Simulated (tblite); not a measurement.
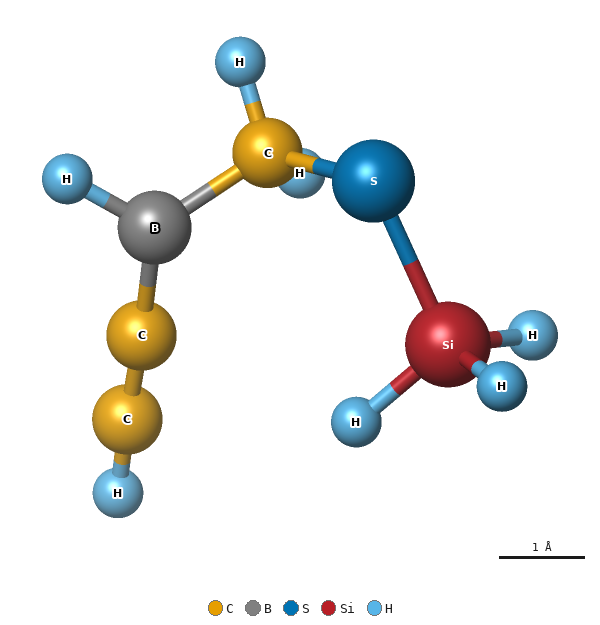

*The structure as given in the input (ball-and-stick view, seen at a tilt).*

Bond lengths as drawn: B–C 1.55 to 1.61 Å, B–H 1.20 Å, C–C 1.22 Å, C–H 1.06 to 1.12 Å, C–S 1.78 Å, H–Si 1.47 to 1.48 Å and S–Si 2.15 Å.

# Geometry relaxation of C3H7BSSi (part 1 of 4)

- system: C3H7BSSi
- method: GFN2-xTB geometry optimisation, gas phase (tblite 0.8.0)

It belongs to a series of runs on one base structure; here: C replaced by Si.

**What the program printed**
```
step      E/eV     max force
  0    -438.59069    2.199
  1    -438.76791    1.519
  2    -438.83524    3.884
  3    -438.92009    1.447
  4    -438.94607    0.465
  5    -438.97938    0.431
  6    -438.99962    0.550
  7    -439.01238    0.321
  8    -439.02516    0.379
  9    -439.04069    0.433
 10    -439.05700    0.468
 11    -439.07018    0.321
 12    -439.08202    0.294
 13    -439.09524    0.356
 14    -439.11083    0.466
 15    -439.12588    0.360
 16    -439.13684    0.241
 17    -439.14517    0.229
 18    -439.15349    0.262
 19    -439.16333    0.354
 20    -439.17280    0.301
 21    -439.17981    0.190
 22    -439.18498    0.201
 23    -439.19039    0.191
 24    -439.19688    0.248
 25    -439.20267    0.231
 26    -439.20684    0.183
 27    -439.21019    0.191
 28    -439.21293    0.148
 29    -439.21623    0.103
 30    -439.21805    0.116
 31    -439.22014    0.129
 32    -439.22204    0.117
 33    -439.22408    0.104
 34    -439.22584    0.111
 35    -439.22776    0.108
 36    -439.23039    0.133
 37    -439.23439    0.168
 38    -439.24009    0.215
 39    -439.24524    0.194
 40    -439.25027    0.160
 41    -439.25157    0.202
 42    -439.25562    0.238
 43    -439.25802    0.127
 44    -439.26150    0.115
 45    -439.26388    0.118
 46    -439.26494    0.085
 47    -439.26589    0.082
 48    -439.26704    0.101
 49    -439.26872    0.118
 50    -439.27059    0.129
 51    -439.27230    0.113
 52    -439.27376    0.103
 53    -439.27543    0.106
 54    -439.27742    0.120
 55    -439.27914    0.090
 56    -439.28009    0.057
 57    -439.28056    0.050
 58    -439.28096    0.052
 59    -439.28148    0.063
 60    -439.28193    0.050
 61    -439.28216    0.033
 62    -439.28228    0.032
 63    -439.28244    0.035
 64    -439.28272    0.062
 65    -439.28306    0.070
 66    -439.28334    0.051
 67    -439.28355    0.046
 68    -439.28377    0.061
 69    -439.28411    0.070
 70    -439.28452    0.063
 71    -439.28479    0.039
 72    -439.28488    0.021
 73    -439.28492    0.015
 74    -439.28495    0.018
 75    -439.28501    0.023
 76    -439.28505    0.017
 77    -439.28507    0.013
 78    -439.28508    0.011
 79    -439.28509    0.012
 80    -439.28512    0.028
 81    -439.28515    0.034
 82    -439.28519    0.033
 83    -439.28522    0.014
 84    -439.28524    0.011
 85    -439.28525    0.019
 86    -439.28528    0.029
 87    -439.28531    0.032
 88    -439.28533    0.018
 89    -439.28534    0.006
```

**Trajectory as extended XYZ (Å, eV, eV/Å), 61 of the 90 frames kept, from step=0 to step=89**
```
13
Properties=species:S:1:pos:R:3:forces:R:3 step=0 energy=-438.59069
C     2.2253    1.6054   -0.4548   -0.4380  -0.7230   0.3570
C     1.7970    0.5581   -0.0047   -0.2540   0.1600   0.3670
B     1.3045   -0.7912    0.5894    1.3910   0.2570  -1.4220
C     0.1041   -1.5680   -0.1613    2.1340   0.2220  -0.4830
S    -1.5053   -1.2809    0.5432   -1.3900  -0.4450   0.8220
Si   -2.1916    0.7258    0.2186    0.2240   0.5100  -0.3400
H     2.5672    2.5262   -0.8620   -0.0770  -0.4070   0.1250
H     2.1815   -1.4503    1.0798   -0.7060   0.4320   0.2940
H     0.1171   -1.2009   -1.2008   -0.2570  -0.3120   0.1490
H     0.3782   -2.6589   -0.1695   -0.8960   0.8860   0.0700
H    -3.2300    1.1332    1.1835    0.2980  -0.4260  -0.1740
H    -2.7279    0.7938   -1.1596    0.1480  -0.0120   0.3140
H    -1.0245    1.6081    0.3806   -0.1780  -0.1410  -0.0790
13
Properties=species:S:1:pos:R:3:forces:R:3 step=1 energy=-438.76791
C     2.2191    1.5951   -0.4497    0.0780   0.5400  -0.1900
C     1.7934    0.5603    0.0005   -0.4800  -0.5720   0.6080
B     1.3244   -0.7875    0.5691    1.0250   0.0690  -1.1190
C     0.1346   -1.5648   -0.1682    0.9230   0.4380  -0.0220
S    -1.5252   -1.2872    0.5550   -0.4990  -0.2960   0.4040
Si   -2.1884    0.7331    0.2137    0.1570   0.2250  -0.1900
H     2.5661    2.5204   -0.8602   -0.1610  -0.5860   0.2180
H     2.1714   -1.4441    1.0840   -0.4640   0.3320   0.3410
H     0.1135   -1.2054   -1.1987   -0.2410  -0.1950  -0.0880
H     0.3654   -2.6462   -0.1685   -0.6470   0.4790   0.0660
H    -3.2257    1.1271    1.1810    0.2510  -0.3740  -0.1450
H    -2.7258    0.7936   -1.1551    0.1060  -0.0010   0.1810
H    -1.0270    1.6061    0.3795   -0.0460  -0.0590  -0.0640
13
Properties=species:S:1:pos:R:3:forces:R:3 step=3 energy=-438.92009
C     2.2063    1.5851   -0.4420    0.4280   1.2790  -0.5250
C     1.7811    0.5675    0.0193   -0.3770  -0.8260   0.5170
B     1.3841   -0.7897    0.5045    0.1130  -0.1760  -0.2300
C     0.1874   -1.5388   -0.1713   -0.7950   0.1650  -0.0190
S    -1.5542   -1.3033    0.5790    0.5790   0.2060  -0.1270
Si   -2.1788    0.7444    0.2032    0.1080  -0.3640   0.1080
H     2.5597    2.4941   -0.8511   -0.0630  -0.1560   0.0740
H     2.1447   -1.4247    1.1061    0.1560  -0.0050   0.4600
H     0.0982   -1.2170   -1.2043   -0.2180   0.0050  -0.1890
H     0.3260   -2.6180   -0.1639   -0.2300   0.0050   0.1110
H    -3.2106    1.1041    1.1723    0.0830  -0.2380  -0.0160
H    -2.7196    0.7936   -1.1452    0.0080   0.0100  -0.1350
H    -1.0287    1.6032    0.3756    0.2080   0.0930  -0.0310
13
Properties=species:S:1:pos:R:3:forces:R:3 step=4 energy=-438.94607
C     2.2080    1.5911   -0.4442    0.0610   0.3770  -0.1180
C     1.7809    0.5667    0.0207   -0.1000  -0.1890   0.2100
B     1.3823   -0.7931    0.5052    0.1350  -0.1310  -0.2570
C     0.1752   -1.5382   -0.1719   -0.4480   0.1250  -0.0180
S    -1.5459   -1.2997    0.5765    0.3910   0.1190  -0.0220
Si   -2.1779    0.7392    0.2051    0.1450  -0.2010   0.0180
H     2.5600    2.4955   -0.8515   -0.0040   0.0000   0.0060
H     2.1480   -1.4257    1.1109    0.0620   0.0330   0.3890
H     0.0961   -1.2164   -1.2063   -0.2220  -0.0090  -0.1810
H     0.3249   -2.6192   -0.1627   -0.2760   0.0880   0.0900
H    -3.2103    1.1021    1.1726    0.0910  -0.2510  -0.0170
H    -2.7198    0.7937   -1.1474    0.0380   0.0030  -0.0580
H    -1.0259    1.6046    0.3754    0.1260   0.0360  -0.0420
13
Properties=species:S:1:pos:R:3:forces:R:3 step=6 energy=-438.99962
C     2.2016    1.6010   -0.4433   -0.2300  -0.4380   0.2410
C     1.7781    0.5727    0.0342    0.2380   0.2860  -0.2050
B     1.4067   -0.8099    0.4709   -0.0880  -0.0370   0.1340
C     0.1501   -1.5219   -0.1791    0.2730  -0.0640  -0.1960
S    -1.5201   -1.2914    0.5822   -0.0280   0.0500   0.2330
Si   -2.1624    0.7235    0.2044    0.1370   0.1330  -0.1160
H     2.5600    2.4951   -0.8512    0.0450   0.2340  -0.0620
H     2.1469   -1.4179    1.1513   -0.1270   0.0950   0.0630
H     0.0716   -1.2202   -1.2229   -0.1990  -0.0010  -0.0950
H     0.2902   -2.6051   -0.1533   -0.2020   0.0460   0.0020
H    -3.1984    1.0732    1.1692    0.0730  -0.2300   0.0120
H    -2.7147    0.7939   -1.1508    0.1000  -0.0240   0.0440
H    -1.0142    1.6074    0.3706    0.0080  -0.0520  -0.0570
13
Properties=species:S:1:pos:R:3:forces:R:3 step=7 energy=-439.01238
C     2.1969    1.6024   -0.4409   -0.1130  -0.2040   0.1250
C     1.7788    0.5748    0.0386    0.2070   0.0960  -0.1870
B     1.4172   -0.8162    0.4579   -0.1760   0.0460   0.2570
C     0.1501   -1.5158   -0.1860    0.2470  -0.1000  -0.1790
S    -1.5133   -1.2883    0.5905   -0.0130   0.0860   0.2340
Si   -2.1538    0.7214    0.2013    0.0810   0.1370  -0.0830
H     2.5599    2.4966   -0.8510   -0.0020   0.1620  -0.0120
H     2.1422   -1.4119    1.1678   -0.1450   0.0810  -0.0170
H     0.0580   -1.2222   -1.2309   -0.1700   0.0150  -0.0780
H     0.2716   -2.5979   -0.1497   -0.1120  -0.0570  -0.0430
H    -3.1917    1.0569    1.1677    0.0620  -0.2030   0.0200
H    -2.7104    0.7935   -1.1506    0.0990  -0.0290   0.0150
H    -1.0098    1.6072    0.3675    0.0350  -0.0290  -0.0530
13
Properties=species:S:1:pos:R:3:forces:R:3 step=9 energy=-439.04069
C     2.1872    1.6075   -0.4353    0.1690   0.3620  -0.1680
C     1.7904    0.5731    0.0382    0.0240  -0.3160  -0.0470
B     1.4218   -0.8231    0.4521   -0.2220   0.2260   0.1620
C     0.1569   -1.5108   -0.2092   -0.0430  -0.0810   0.0010
S    -1.4941   -1.2738    0.6203    0.1350   0.1330   0.1470
Si   -2.1328    0.7234    0.1918   -0.0440   0.0310   0.0490
H     2.5576    2.5075   -0.8494   -0.1340  -0.1090   0.1350
H     2.1246   -1.3962    1.1997   -0.1630   0.0120  -0.0360
H     0.0204   -1.2244   -1.2522   -0.0490   0.0100   0.0180
H     0.2307   -2.5914   -0.1469    0.0870  -0.1940  -0.1590
H    -3.1749    1.0115    1.1666    0.0380  -0.1160   0.0240
H    -2.6956    0.7905   -1.1514    0.0740  -0.0320  -0.0890
H    -0.9966    1.6066    0.3580    0.1290   0.0750  -0.0370
13
Properties=species:S:1:pos:R:3:forces:R:3 step=10 energy=-439.05700
C     2.1834    1.6130   -0.4332    0.2020   0.3740  -0.1960
C     1.8026    0.5684    0.0316   -0.0640  -0.3110  -0.0160
B     1.4124   -0.8206    0.4600   -0.1560   0.2260  -0.0400
C     0.1594   -1.5132   -0.2243   -0.1770  -0.0390   0.1220
S    -1.4777   -1.2602    0.6425    0.1880   0.1080   0.0990
Si   -2.1211    0.7267    0.1870   -0.0630  -0.0150   0.0940
H     2.5538    2.5160   -0.8465   -0.1610  -0.1810   0.1700
H     2.1103   -1.3872    1.2157   -0.1960  -0.0100   0.0020
H    -0.0036   -1.2245   -1.2646    0.0320  -0.0170   0.1030
H     0.2105   -2.5948   -0.1503    0.1720  -0.1630  -0.2150
H    -3.1646    0.9814    1.1674    0.0180  -0.0560   0.0270
H    -2.6843    0.7876   -1.1544    0.0640  -0.0340  -0.1180
H    -0.9854    1.6079    0.3511    0.1390   0.1180  -0.0310
13
Properties=species:S:1:pos:R:3:forces:R:3 step=12 energy=-439.08202
C     2.1827    1.6215   -0.4327    0.0390  -0.1020  -0.0130
C     1.8220    0.5581    0.0124   -0.1480   0.0210  -0.0520
B     1.3845   -0.8064    0.4745    0.0480  -0.0320  -0.2880
C     0.1546   -1.5223   -0.2386   -0.1540   0.0300   0.1740
S    -1.4450   -1.2353    0.6797    0.1270   0.0060   0.0970
Si   -2.1071    0.7330    0.1842    0.0420  -0.0010   0.0340
H     2.5421    2.5265   -0.8359   -0.0600  -0.0120   0.0800
H     2.0785   -1.3760    1.2344   -0.2720   0.0280   0.0500
H    -0.0335   -1.2249   -1.2740    0.0860  -0.0430   0.1640
H     0.1962   -2.6090   -0.1688    0.2040   0.0180  -0.2040
H    -3.1511    0.9387    1.1716   -0.0180   0.0290   0.0330
H    -2.6641    0.7813   -1.1643    0.0840  -0.0380  -0.0410
H    -0.9643    1.6153    0.3397    0.0210   0.0960  -0.0340
13
Properties=species:S:1:pos:R:3:forces:R:3 step=13 energy=-439.09524
C     2.1840    1.6233   -0.4332   -0.0590  -0.3380   0.0820
C     1.8273    0.5531    0.0011   -0.1560   0.1900  -0.0880
B     1.3718   -0.7990    0.4730    0.1110  -0.2150  -0.2610
C     0.1483   -1.5261   -0.2403   -0.0460   0.0080   0.0910
S    -1.4254   -1.2227    0.7017    0.0470  -0.0320   0.1190
Si   -2.0994    0.7365    0.1841    0.1000   0.0110  -0.0090
H     2.5338    2.5303   -0.8276    0.0210   0.1390   0.0060
H     2.0538   -1.3696    1.2447   -0.2770   0.0570   0.0550
H    -0.0454   -1.2265   -1.2732    0.0560  -0.0190   0.1310
H     0.1959   -2.6161   -0.1849    0.1780   0.1150  -0.1390
H    -3.1448    0.9183    1.1747   -0.0160   0.0650   0.0170
H    -2.6515    0.7769   -1.1708    0.1040  -0.0430   0.0320
H    -0.9527    1.6223    0.3330   -0.0630   0.0620  -0.0350
13
Properties=species:S:1:pos:R:3:forces:R:3 step=15 energy=-439.12588
C     2.1862    1.6213   -0.4348   -0.1010  -0.3030   0.0710
C     1.8267    0.5430   -0.0268   -0.1430   0.2080  -0.1120
B     1.3542   -0.7968    0.4464    0.0790  -0.3510   0.0120
C     0.1330   -1.5323   -0.2452    0.1450  -0.0830  -0.1510
S    -1.3704   -1.1906    0.7710   -0.0120  -0.0590   0.0660
Si   -2.0702    0.7438    0.1831    0.1020  -0.0390   0.0170
H     2.5121    2.5446   -0.8032    0.0910   0.2190  -0.0420
H     1.9693   -1.3457    1.2838   -0.1640   0.0520   0.0480
H    -0.0813   -1.2319   -1.2687   -0.0720   0.1080  -0.0230
H     0.1953   -2.6236   -0.2316    0.0920   0.1250   0.0540
H    -3.1246    0.8619    1.1810    0.0370   0.1680  -0.0780
H    -2.6096    0.7623   -1.1845    0.1300  -0.0660   0.1570
H    -0.9249    1.6445    0.3119   -0.1850   0.0200  -0.0200
13
Properties=species:S:1:pos:R:3:forces:R:3 step=16 energy=-439.13684
C     2.1865    1.6183   -0.4361   -0.0440  -0.0520  -0.0130
C     1.8198    0.5407   -0.0368   -0.1330   0.0280  -0.0720
B     1.3529   -0.8048    0.4319    0.0240  -0.1740   0.0960
C     0.1298   -1.5348   -0.2498    0.1400  -0.0650  -0.1850
S    -1.3495   -1.1804    0.7987    0.0410  -0.0630  -0.0060
Si   -2.0567    0.7446    0.1836    0.0650  -0.0810   0.0590
H     2.5052    2.5525   -0.7939    0.0550   0.0870   0.0020
H     1.9326   -1.3350    1.3015   -0.0780   0.0140   0.0580
H    -0.0967   -1.2319   -1.2674   -0.1160   0.1500  -0.0860
H     0.1963   -2.6223   -0.2479    0.0490   0.0020   0.0980
H    -3.1155    0.8443    1.1810    0.0480   0.2030  -0.1030
H    -2.5907    0.7553   -1.1859    0.1220  -0.0800   0.1570
H    -0.9185    1.6540    0.3034   -0.1730   0.0300  -0.0040
13
Properties=species:S:1:pos:R:3:forces:R:3 step=18 energy=-439.15349
C     2.1852    1.6134   -0.4396    0.0030   0.2090  -0.0810
C     1.8006    0.5385   -0.0503   -0.0290  -0.1500  -0.0080
B     1.3554   -0.8219    0.4170   -0.0840   0.2380   0.0690
C     0.1330   -1.5395   -0.2629    0.0280  -0.0020  -0.1160
S    -1.3246   -1.1761    0.8249    0.1440  -0.0770  -0.0860
Si   -2.0389    0.7389    0.1891    0.0150  -0.1130   0.0940
H     2.5008    2.5625   -0.7827   -0.0330  -0.1740   0.0760
H     1.8891   -1.3240    1.3245    0.0430  -0.0480   0.0890
H    -0.1173   -1.2225   -1.2695   -0.0970   0.1050  -0.1040
H     0.2037   -2.6213   -0.2601   -0.0180  -0.1640   0.0400
H    -3.1042    0.8431    1.1745    0.0080   0.1980  -0.0540
H    -2.5634    0.7421   -1.1776    0.0730  -0.1090   0.0490
H    -0.9236    1.6673    0.2950   -0.0530   0.0870   0.0320
13
Properties=species:S:1:pos:R:3:forces:R:3 step=19 energy=-439.16333
C     2.1830    1.6114   -0.4423   -0.0160   0.2120  -0.0650
C     1.7892    0.5362   -0.0615    0.0510  -0.1350   0.0360
B     1.3519   -0.8265    0.4140   -0.1180   0.3330   0.0230
C     0.1367   -1.5443   -0.2748   -0.0270   0.0170  -0.0470
S    -1.3062   -1.1763    0.8372    0.1710  -0.0870  -0.0950
Si   -2.0280    0.7326    0.1952    0.0100  -0.0930   0.0860
H     2.4985    2.5664   -0.7751   -0.0570  -0.2460   0.0780
H     1.8649   -1.3197    1.3386    0.0590  -0.0300   0.0610
H    -0.1315   -1.2126   -1.2734   -0.0450   0.0160  -0.0650
H     0.2103   -2.6262   -0.2658   -0.0600  -0.1390  -0.0360
H    -3.0982    0.8512    1.1691   -0.0270   0.1720  -0.0030
H    -2.5448    0.7308   -1.1702    0.0400  -0.1300  -0.0270
H    -0.9302    1.6775    0.2913    0.0180   0.1110   0.0540
13
Properties=species:S:1:pos:R:3:forces:R:3 step=21 energy=-439.17981
C     2.1762    1.6100   -0.4470   -0.0940   0.0050   0.0250
C     1.7771    0.5304   -0.0831    0.1020   0.0130   0.1280
B     1.3317   -0.8180    0.4183   -0.0930   0.1020  -0.0350
C     0.1423   -1.5560   -0.2970   -0.0280   0.0340   0.0340
S    -1.2663   -1.1803    0.8543    0.0920  -0.0580  -0.0230
Si   -2.0092    0.7199    0.2096    0.0320   0.0120   0.0170
H     2.4928    2.5658   -0.7599   -0.0010  -0.0930  -0.0160
H     1.8255   -1.3134    1.3594    0.0080   0.0800  -0.0470
H    -0.1548   -1.1961   -1.2808    0.0560  -0.1560  -0.0010
H     0.2230   -2.6420   -0.2815   -0.1100   0.0560  -0.1450
H    -3.0911    0.8762    1.1616   -0.0330   0.0940   0.0460
H    -2.5106    0.7033   -1.1597    0.0180  -0.1600  -0.0620
H    -0.9408    1.7006    0.2882    0.0500   0.0720   0.0800
13
Properties=species:S:1:pos:R:3:forces:R:3 step=22 energy=-439.18498
C     2.1718    1.6106   -0.4477   -0.1080  -0.0840   0.0540
C     1.7781    0.5281   -0.0874    0.0660   0.0740   0.1380
B     1.3210   -0.8108    0.4202   -0.0400  -0.0720  -0.0020
C     0.1428   -1.5592   -0.3033   -0.0120   0.0220   0.0240
S    -1.2504   -1.1813    0.8608    0.0280  -0.0120   0.0120
Si   -2.0023    0.7171    0.2140    0.0310   0.0470  -0.0100
H     2.4903    2.5636   -0.7552    0.0410   0.0270  -0.0640
H     1.8128   -1.3090    1.3649   -0.0290   0.1190  -0.0930
H    -0.1618   -1.1955   -1.2835    0.0690  -0.1640  -0.0070
H     0.2229   -2.6466   -0.2911   -0.0970   0.1060  -0.1400
H    -3.0893    0.8832    1.1611    0.0000   0.0680   0.0280
H    -2.4993    0.6908   -1.1592    0.0310  -0.1610  -0.0190
H    -0.9410    1.7096    0.2888    0.0210   0.0290   0.0800
13
Properties=species:S:1:pos:R:3:forces:R:3 step=24 energy=-439.19688
C     2.1559    1.6121   -0.4474   -0.0510  -0.0840   0.0560
C     1.7820    0.5242   -0.0864   -0.0640   0.1180   0.1110
B     1.2975   -0.8014    0.4201    0.0570  -0.2360   0.0520
C     0.1424   -1.5638   -0.3190   -0.0130  -0.0270  -0.0300
S    -1.2090   -1.1804    0.8821   -0.0940   0.1280   0.0390
Si   -1.9818    0.7134    0.2229    0.0050   0.0840  -0.0310
H     2.4857    2.5603   -0.7471    0.0700   0.1350  -0.1020
H     1.7764   -1.2886    1.3779   -0.0450   0.0840  -0.0970
H    -0.1789   -1.2047   -1.2933    0.0570  -0.0590  -0.0550
H     0.2118   -2.6502   -0.3229   -0.0270   0.0440  -0.0600
H    -3.0811    0.8964    1.1605    0.0810   0.0190  -0.0330
H    -2.4676    0.6506   -1.1588    0.0670  -0.1430   0.0840
H    -0.9378    1.7325    0.2937   -0.0430  -0.0630   0.0660
13
Properties=species:S:1:pos:R:3:forces:R:3 step=25 energy=-439.20267
C     2.1461    1.6126   -0.4465    0.0220   0.0280   0.0220
C     1.7809    0.5251   -0.0781   -0.1350   0.0560   0.0850
B     1.2901   -0.8024    0.4196    0.0530  -0.1370  -0.0100
C     0.1421   -1.5648   -0.3263   -0.0050  -0.0470  -0.0470
S    -1.1937   -1.1805    0.8876   -0.1380   0.1740   0.0640
Si   -1.9731    0.7123    0.2274   -0.0140   0.0870  -0.0340
H     2.4866    2.5584   -0.7470    0.0400   0.0890  -0.0810
H     1.7630   -1.2773    1.3796   -0.0010  -0.0150   0.0030
H    -0.1823   -1.2119   -1.2996    0.0350   0.0270  -0.0960
H     0.2048   -2.6490   -0.3382    0.0110  -0.0510  -0.0120
H    -3.0766    0.9100    1.1590    0.0980  -0.0120  -0.0440
H    -2.4528    0.6260   -1.1557    0.0720  -0.1210   0.0960
H    -0.9394    1.7420    0.3004   -0.0370  -0.0780   0.0520
13
Properties=species:S:1:pos:R:3:forces:R:3 step=27 energy=-439.21019
C     2.1348    1.6146   -0.4439    0.0940   0.1350  -0.0100
C     1.7702    0.5315   -0.0614   -0.1450  -0.0090   0.0050
B     1.2887   -0.8117    0.4146   -0.0300   0.1310  -0.0720
C     0.1407   -1.5662   -0.3374   -0.0230  -0.0390  -0.0270
S    -1.1827   -1.1739    0.8941   -0.0550   0.1090   0.0280
Si   -1.9630    0.7136    0.2314   -0.0270   0.0490  -0.0090
H     2.4902    2.5580   -0.7516   -0.0410  -0.0610  -0.0120
H     1.7489   -1.2649    1.3834    0.0650  -0.1510   0.0980
H    -0.1843   -1.2189   -1.3127    0.0210   0.0960  -0.0620
H     0.1945   -2.6484   -0.3545    0.0210  -0.1410   0.0320
H    -3.0664    0.9280    1.1540    0.0330  -0.0290   0.0030
H    -2.4320    0.5895   -1.1460    0.0370  -0.0830  -0.0040
H    -0.9443    1.7494    0.3121    0.0490  -0.0070   0.0300
```

Timing: the GFN2-xTB geometry optimisation behind this (13 atoms in its input) took 0.89 s of wall time on one thread of Arm Neoverse N1, with a peak memory of 0.18 GiB. The host was shared with other jobs.
